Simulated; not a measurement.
# HfSiO2: geometry relaxation (part 1 of 3)

System: HfSiO2 (slab, 4 atoms in the cell).
Method: DFT PBE+D3(BJ), scalar-relativistic, plane waves, PAW, PAW set soft_1, spin-polarised.

The input holds or restrains some coordinates. Forces given for the steps count only the free coordinates. Figures and captions count atoms from 1; the log counts them from 0 in places.

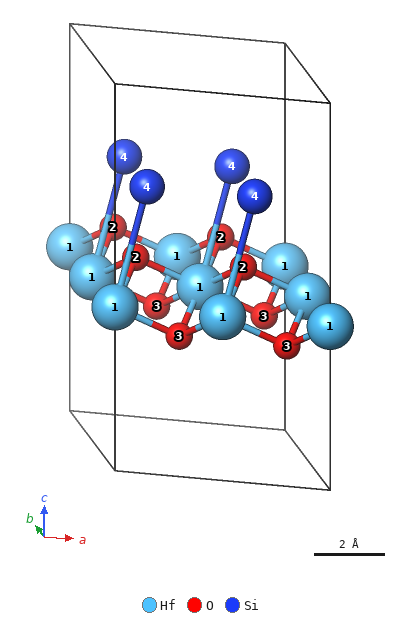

Fig. 1: The input geometry (ball-and-stick view of the 2 × 2 repeat of the cell, with the vacuum cut short, seen slightly off an axis; atoms are numbered from 1 in the order of the input). An atom can appear more than once, as a periodic image.

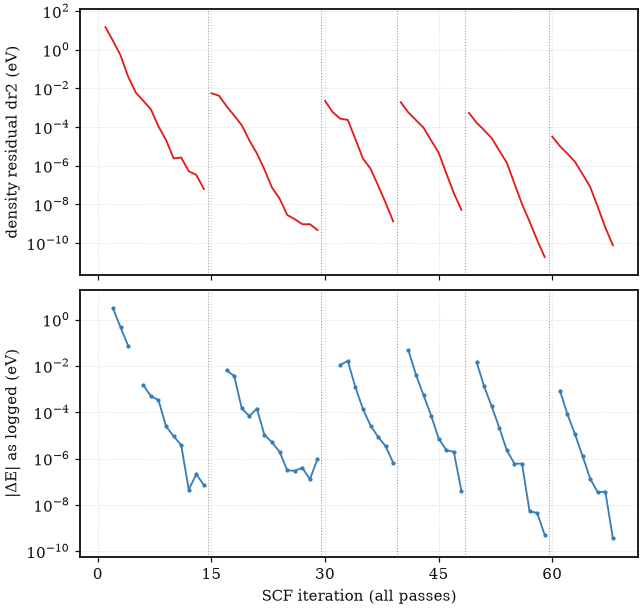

Fig. 2: Convergence of the self-consistent field: density residual dr2 and size of the energy change against the SCF iteration. The dotted lines part the SCF passes of the relaxation: geometry steps, rejected trials and re-solves on a re-selected basis. The 6 passes take 9 to 15 iterations each, 68 in all.

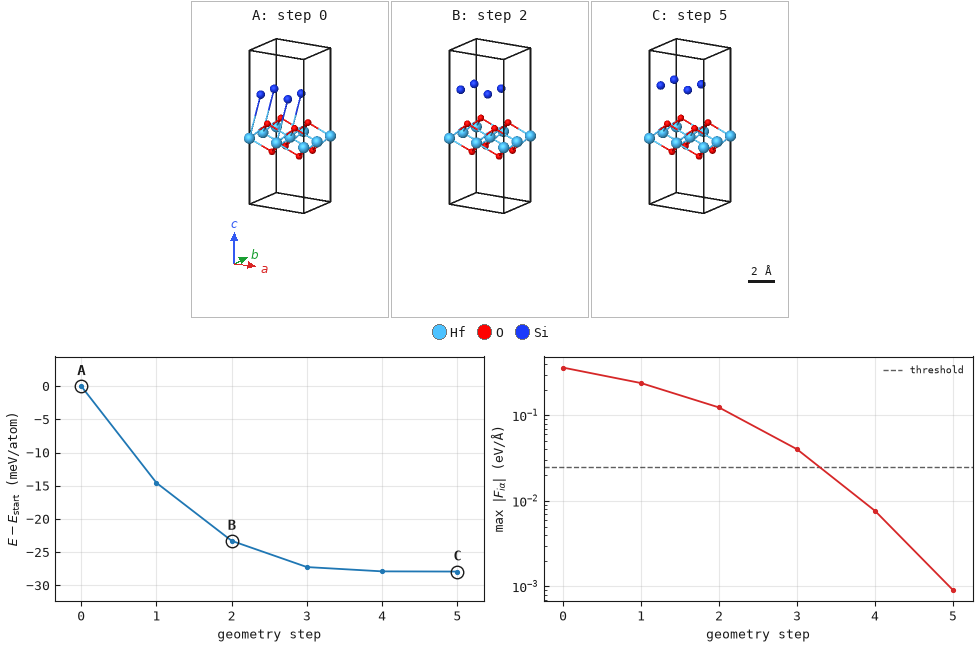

Fig. 3: Frames of the restrained relaxation (ball-and-stick view of the 2 × 2 repeat of the cell, with the vacuum cut short, seen slightly off an axis) above the curves, on which the letters mark them (the first geometry is step 0 here and step 1 in the log).

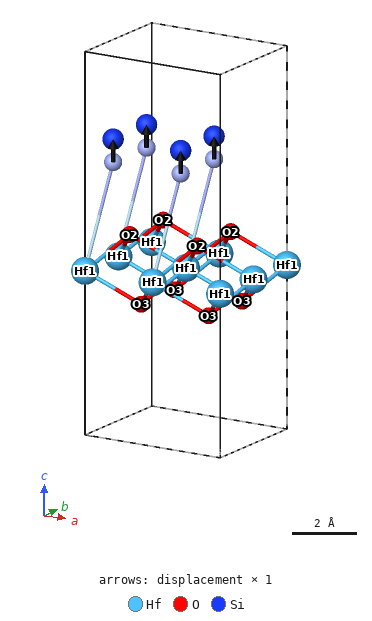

Fig. 4: Start (faint) and end (solid) with the displacements as black arrows, at true length (ball-and-stick view of the 2 × 2 repeat of the cell, with the vacuum cut short, seen slightly off an axis). After 5 geometry steps the energy has fallen by 27.9 meV per atom. Largest force component: 0.36 eV/Å at the start, 0.0009 eV/Å at the end. The largest move is that of Si4, 0.73 Å. Hf and O stay in place. The cell doesn't change. Among the contacts that change: Hf1–Si4 3.636 → 4.345 Å. (Atoms are counted from 1 in the order of the input.)

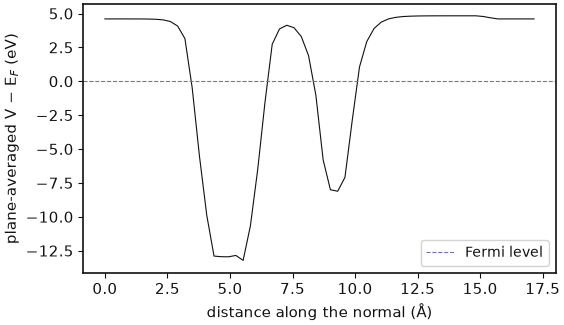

Fig. 5: Plane average of the electrostatic potential energy of an electron across the cell, from the Fermi level. The vacuum level lies 4.83 eV above the Fermi level on the upper side and 4.60 eV on the lower.

The input and output of the run follow.

**Input file**
```yaml
crystal:
  lattice:
    - [3.24291831, 0.0, 0.0]
    - [-1.621459155, 2.8084496388, 0.0]
    - [0.0, 0.0, 17.4470812608]
  atoms:
    - { symbol: Hf, position: [0.0, 0.0, 0.2850643358] }
    - { symbol: O, position: [0.3333333333, 0.6666666667, 0.340863963] }
    - { symbol: O, position: [0.6666666667, 0.3333333333, 0.2292647085] }
    - { symbol: Si, position: [0.3333333333, 1.1666666667, 0.4864470529], spin: 2.0 }
basis:
  ecutwfc: 420
kpoints:
  mp_grid: { grid: [9, 9, 1] }
hamiltonian:
  xc: pbe
  pseudopotentials: { kind: paw, paw: { folder: soft_1 } }
  dispersion: d3bj
scf:
  occupations: { method: gaussian, width: 0.05 }
output:
  forces: true
  eigenvalues: true
  populations: true
magnetization:
  spin_polarized: true
relax:
  adjacent_minimum: "off"
  f_tol: 0.025
  max_steps: 16
  constraints: [{ sites: [0, 1, 2] }, { sites: [3], fix: xy }]
efield:
  axis: 3
  dipole_correction: true
  ramp_width: 0.04
```

Launch command:
```bash
dft run input.yaml --threads 1 --pin off --max-ram 3072MiB --backend cpu --events-out ev --progress --plain --runs-dir out
```

**Output**
```
Engine: dft, x86_64-unknown-linux-gnu
Pseudopotentials: kind: paw
Pseudopotential: Hf, paw, valence charge 26, recommended cutoff 420 eV (normal), [file]
Pseudopotential: O, paw, valence charge 6, recommended cutoff 420 eV (normal), [file]
Pseudopotential: Si, paw, valence charge 4, recommended cutoff 420 eV (normal), [file]
Functional definition: PBE
  parameter kappa = 0.804
  parameter beta = 0.06672455060314922
  exchange = pbe_x(kappa = kappa, mu = beta*pi^2/3)
  correlation = pbe_c(beta = beta)
Crystal: 4 atoms, lattice volume = 158.901 Å³
Basis set: ecut = 420 eV, 3179 PW (Γ), exchange–correlation on 48×48×240 points (8 copies of the dense FFT grid, shifted against one another)
Bands: 27, of which v1, the nominal top of the filled ones, is band 21 counted from 1 (20 counted from 0)
Symmetry: 2 space group operations
k-points: 25 of 81 (time reversal used)
Non-local potential: Hf, projectors of the file, l = 0: 3, l = 1: 2, l = 2: 2, l = 3: 3
Non-local potential: O, projectors of the file, l = 0: 2, l = 1: 2, l = 2: 1
Non-local potential: Si, projectors of the file, l = 0: 2, l = 1: 2, l = 2: 1
PAW form: soft (Blöchl's): semilocal exchange-correlation on the pseudo side does not see the compensation charge
PAW one-centre angular grid: Hf, 590 points (default); XC on 64 Gauss nodes
PAW one-centre angular grid: O, 110 points (default); XC on 64 Gauss nodes
PAW one-centre angular grid: Si, 110 points (default); XC on 64 Gauss nodes
Initial density: superposition of atomic densities (neutral atoms: chi_scale 0, normalization atom)
Starting moments: Σ|m| = 2 μB on 1 of 4 sites
Initial wavefunctions: pseudopotential atomic-orbital guess
Functional: x = pbe(κ = 0.804, μ = 0.2195149727645171), c = pbe(β = 0.06672455060314922)
SCF iter   1: F=—  HF=-17499.458710 eV  |F-HF|=—  |Δ(HF+E_count)|=         —  Δρ=4.80e-2 (↑4.80e-2 ↓4.71e-2)  dr2=1.49e1  dr2_m=1.12e-1  M=0.924 μB ∫|m|=0.925 μB  β_m=0.56  ethr=3.10e-3  p=-0.000 e·Å  D=-3.89e-7 V/Å  ΔV_dip=0.00 eV  dr2_dipole=3.22e-2  V_vac-E_F(+/−)=5.33/5.33 eV  ⟨swp⟩=7.7  Hψ=6298  notcnv=0
Mixer restart at iter 1: flushing history
efield: sawtooth ramp at fractional position 0.8379 (placed from the atoms, in the widest stretch of the axis that holds none; the zero of the levels goes with the place), width 0.0400; the density the first Hamiltonian is built on has a dipole p = -0.000 e·Å; the dipole correction subtracts the counter field D = -3.89e-7 V/Å, which shifts the + side's vacuum level by +0.00 eV against the − side's; the planar-averaged density in the ramp window peaks in size at 5.7e-6 e/Å³
preconditioner: auto → LDOS  [metal: Δε(μ)=0.022 eV  Ē_g=13.706 eV  σ=0.050 eV  W_gap=0.25  n_scr=12 (ndim 8)  ℏωp=17.2 eV  f_vac=0.551  D(μ)=2.60/eV (n_scr^D=8)]
spin=Collinear: LDOS preconditioning applied to the charge; magnetization (m = ρ↑ − ρ↓) channel mixes plain (no charge-response kernel on spin).
SCF iter   2: F=—  HF=-17496.389692 eV  |F-HF|=—  |Δ(HF+E_count)|=    3.07e0  Δρ=2.02e-2 (↑2.02e-2 ↓1.93e-2)  dr2=2.92e0  dr2_m=3.79e-2  M=0.816 μB ∫|m|=0.817 μB  β_m=0.37  ethr=3.10e-3  p=-0.027 e·Å  D=-3.03e-2 V/Å  ΔV_dip=0.53 eV  dr2_dipole=2.90e-2  V_vac-E_F(+/−)=5.13/4.60 eV  ⟨swp⟩=3.0  Hψ=3101  notcnv=0  defer=71
density mixer auto → msr1: a metal under ldos (density of states about μ 0.76 of a free-electron gas's, 12 screened modes)
SCF iter   3: F=—  HF=-17495.924119 eV  |F-HF|=—  |Δ(HF+E_count)|=   4.66e-1  Δρ=9.88e-3 (↑9.88e-3 ↓9.17e-3)  dr2=5.21e-1  dr2_m=2.14e-2  M=0.494 μB ∫|m|=0.494 μB  β_m=0.55  ethr=3.10e-3  p=-0.048 e·Å  D=-5.43e-2 V/Å  ΔV_dip=0.95 eV  dr2_dipole=2.30e-2  V_vac-E_F(+/−)=5.09/4.15 eV  ⟨swp⟩=2.1  Hψ=2361  notcnv=0  defer=67
SCF iter   4: F=—  HF=-17495.998167 eV  |F-HF|=—  |Δ(HF+E_count)|=   7.40e-2  Δρ=2.84e-3 (↑2.84e-3 ↓2.66e-3)  dr2=4.09e-2  dr2_m=4.03e-3  M=0.247 μB ∫|m|=0.248 μB  β_m=0.61  ethr=1.24e-3  p=-0.047 e·Å  D=-5.32e-2 V/Å  ΔV_dip=0.93 eV  dr2_dipole=7.45e-3  V_vac-E_F(+/−)=4.85/3.92 eV  ⟨swp⟩=2.4  Hψ=2147  notcnv=0  defer=64
SCF iter   5: F=—  HF=-17496.024822 eV  |F-HF|=—  |Δ(HF+E_count)|=         —  Δρ=8.37e-4 (↑7.26e-4 ↓8.37e-4)  dr2=6.23e-3  dr2_m=3.35e-4  M=0.184 μB ∫|m|=0.184 μB  β_m=0.61  ethr=9.75e-5  p=-0.034 e·Å  D=-3.91e-2 V/Å  ΔV_dip=0.68 eV  dr2_dipole=1.52e-3  V_vac-E_F(+/−)=4.67/3.99 eV  ⟨swp⟩=2.5  Hψ=2644  notcnv=0  defer=66
SCF iter   6: F=—  HF=-17496.026342 eV  |F-HF|=—  |Δ(HF+E_count)|=   1.52e-3  Δρ=4.35e-4 (↑3.62e-4 ↓4.35e-4)  dr2=2.31e-3  dr2_m=9.65e-5  M=0.171 μB ∫|m|=0.171 μB  β_m=0.78  ethr=1.48e-5  p=-0.032 e·Å  D=-3.61e-2 V/Å  ΔV_dip=0.63 eV  dr2_dipole=6.66e-4  V_vac-E_F(+/−)=4.66/4.03 eV  ⟨swp⟩=2.0  Hψ=2148  notcnv=0  defer=65
SCF iter   7: F=—  HF=-17496.026832 eV  |F-HF|=—  |Δ(HF+E_count)|=   4.90e-4  Δρ=3.07e-4 (↑2.98e-4 ↓3.07e-4)  dr2=8.41e-4  dr2_m=6.99e-6  M=0.160 μB ∫|m|=0.160 μB  β_m=0.63  ethr=5.51e-6  p=-0.028 e·Å  D=-3.15e-2 V/Å  ΔV_dip=0.55 eV  dr2_dipole=2.84e-5  V_vac-E_F(+/−)=4.66/4.11 eV  ⟨swp⟩=2.0  Hψ=2172  notcnv=0  defer=65
SCF iter   8: F=—  HF=-17496.026491 eV  |F-HF|=—  |Δ(HF+E_count)|=   3.41e-4  Δρ=9.27e-5 (↑8.36e-5 ↓9.27e-5)  dr2=1.09e-4  dr2_m=1.90e-6  M=0.156 μB ∫|m|=0.156 μB  β_m=0.75  ethr=2.00e-6  p=-0.027 e·Å  D=-3.08e-2 V/Å  ΔV_dip=0.54 eV  dr2_dipole=2.08e-5  V_vac-E_F(+/−)=4.66/4.12 eV  ⟨swp⟩=2.0  Hψ=2160  notcnv=0  defer=65
SCF iter   9: F=—  HF=-17496.026516 eV  |F-HF|=—  |Δ(HF+E_count)|=   2.49e-5  Δρ=7.64e-5 (↑6.86e-5 ↓7.64e-5)  dr2=2.20e-5  dr2_m=2.04e-6  M=0.158 μB ∫|m|=0.158 μB  β_m=0.75  ethr=2.60e-7  p=-0.026 e·Å  D=-3.01e-2 V/Å  ΔV_dip=0.53 eV  dr2_dipole=8.99e-11  V_vac-E_F(+/−)=4.66/4.14 eV  ⟨swp⟩=2.0  Hψ=1751  notcnv=0  defer=65
SCF iter  10: F=—  HF=-17496.026526 eV  |F-HF|=—  |Δ(HF+E_count)|=   9.26e-6  Δρ=3.23e-5 (↑2.47e-5 ↓3.23e-5)  dr2=2.41e-6  dr2_m=8.68e-7  M=0.161 μB ∫|m|=0.161 μB  β_m=0.87  ethr=5.24e-8  p=-0.027 e·Å  D=-3.03e-2 V/Å  ΔV_dip=0.53 eV  dr2_dipole=7.15e-7  V_vac-E_F(+/−)=4.66/4.13 eV  ⟨swp⟩=2.0  Hψ=2132  notcnv=0  defer=65
SCF iter  11: F=—  HF=-17496.026529 eV  |F-HF|=—  |Δ(HF+E_count)|=   3.89e-6  Δρ=1.75e-5 (↑1.64e-5 ↓1.75e-5)  dr2=2.70e-6  dr2_m=2.00e-7  M=0.163 μB ∫|m|=0.164 μB  β_m=0.78  ethr=5.75e-9  p=-0.026 e·Å  D=-3.00e-2 V/Å  ΔV_dip=0.52 eV  dr2_dipole=2.26e-10  V_vac-E_F(+/−)=4.66/4.14 eV  ⟨swp⟩=2.6  Hψ=2499  notcnv=0  defer=65
SCF iter  12: F=—  HF=-17496.026529 eV  |F-HF|=—  |Δ(HF+E_count)|=   4.60e-8  Δρ=9.93e-6 (↑9.51e-6 ↓9.93e-6)  dr2=5.24e-7  dr2_m=7.29e-8  M=0.164 μB ∫|m|=0.164 μB  β_m=0.83  ethr=5.75e-9  p=-0.026 e·Å  D=-3.02e-2 V/Å  ΔV_dip=0.53 eV  dr2_dipole=1.32e-7  V_vac-E_F(+/−)=4.66/4.13 eV  ⟨swp⟩=2.0  Hψ=2351  notcnv=0  defer=65
SCF iter  13: F=—  HF=-17496.026530 eV  |F-HF|=—  |Δ(HF+E_count)|=   2.11e-7  Δρ=8.25e-6 (↑8.25e-6 ↓8.12e-6)  dr2=3.41e-7  dr2_m=3.00e-9  M=0.165 μB ∫|m|=0.165 μB  β_m=0.69  ethr=1.25e-9  p=-0.026 e·Å  D=-3.00e-2 V/Å  ΔV_dip=0.52 eV  dr2_dipole=9.16e-9  V_vac-E_F(+/−)=4.66/4.13 eV  ⟨swp⟩=2.4  Hψ=2376  notcnv=0  defer=65
SCF iter  14: F=-17496.026529 eV  HF=-17496.026529 eV  |F-HF|=1.50e-8  |Δ(HF+E_count)|=   7.18e-8  Δρ=3.07e-6 (↑2.94e-6 ↓3.07e-6)  dr2=6.32e-8  dr2_m=1.23e-9  M=0.165 μB ∫|m|=0.165 μB  ethr=8.12e-10  p=-0.026 e·Å  D=-3.00e-2 V/Å  ΔV_dip=0.52 eV  dr2_dipole=4.28e-9  V_vac-E_F(+/−)=4.66/4.13 eV  ⟨swp⟩=10.5  Hψ=6453  notcnv=0
SCF 1 converged in 14 iterations: F = -17496.026529 eV  dr2 = 6.32e-8
  greatest PAW one-centre occupation: 0.999 electrons in one spin orbital (limit 2), on the Hf atom at site 0 (counted from 0), in its partial waves of l = 0
relax step   1: F+E_penalty+E_count = -17496.02652948 eV  Δ(F+E_penalty+E_count) = +0.000e0 eV  max|allowed force component| = 3.618e-1 eV/Å  Δτ_max = 0.0000 Å  (14 SCF iters, dr2 threshold 1.56e-5 eV, accepted)
Initial density: handed on by an earlier stage of this run
Starting moments: Σ|m| = 2 μB on 1 of 4 sites; this step starts from the density that it was given
Initial wavefunctions: those handed on with the density
iter 1 solved again at ethr=1.41e-5 eV; its pass at ethr=3.10e-3 eV (dr2=5.93e-3 eV) is discarded
```

Time and hardware: the PBE+D3(BJ) relaxation behind this (4 atoms in its input) took 71 s of wall time on one thread of AMD EPYC 9R45 (Zen 5), with a peak memory of 0.56 GiB. The host was shared with other jobs. The program was a development build.
